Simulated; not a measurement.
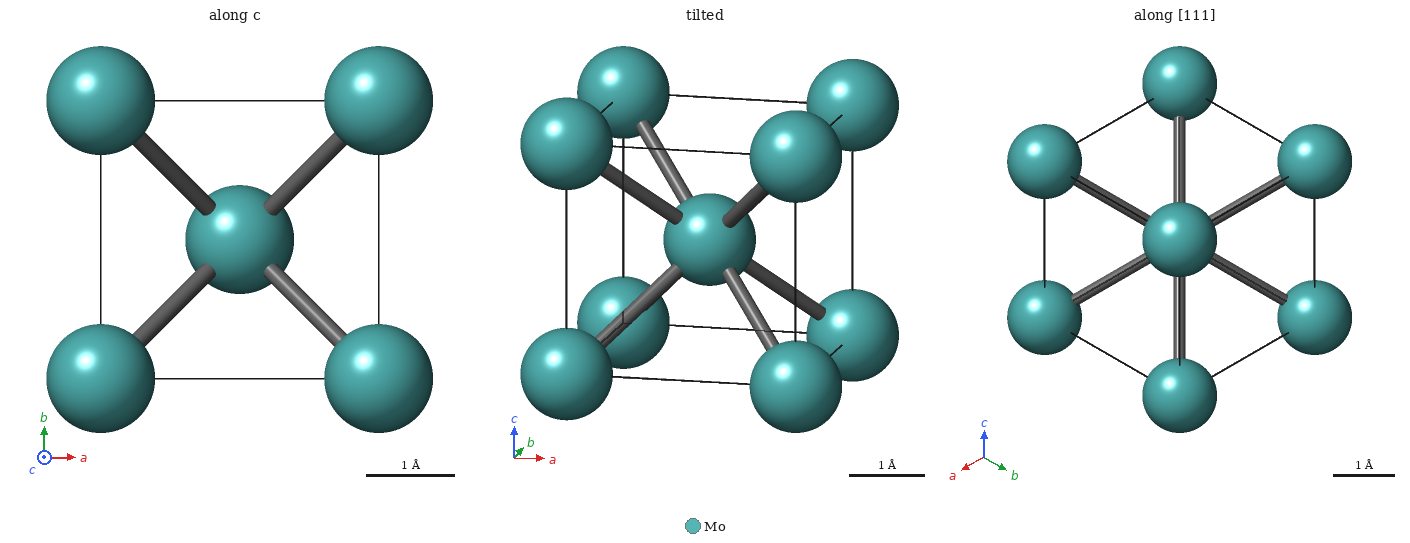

This ball-and-stick model is shown along the c axis, slightly off an axis and along [111]. The conventional unit cell is outlined; an atom on or near a face, edge or corner is repeated at each equivalent position.

Treated as bonds: Mo–Mo up to 3.07 Å (cut-off distances).

What is the number of atoms per cell?

Answer. 2 (molybdenum), counting shared atoms by their share.

Which of the Bravais lattices applies?

Answer. Body-centred cubic.

Determine the space group.

Answer. Im-3m (No. 229), with Mo on 2a.

The starting point was the standard structure of this element. The cell was then strained or its atoms displaced on purpose. It went into a calculation with the program.

A run of the PBE single point behind this took 1 s on 2 threads (processor not recorded). The program was a development build.
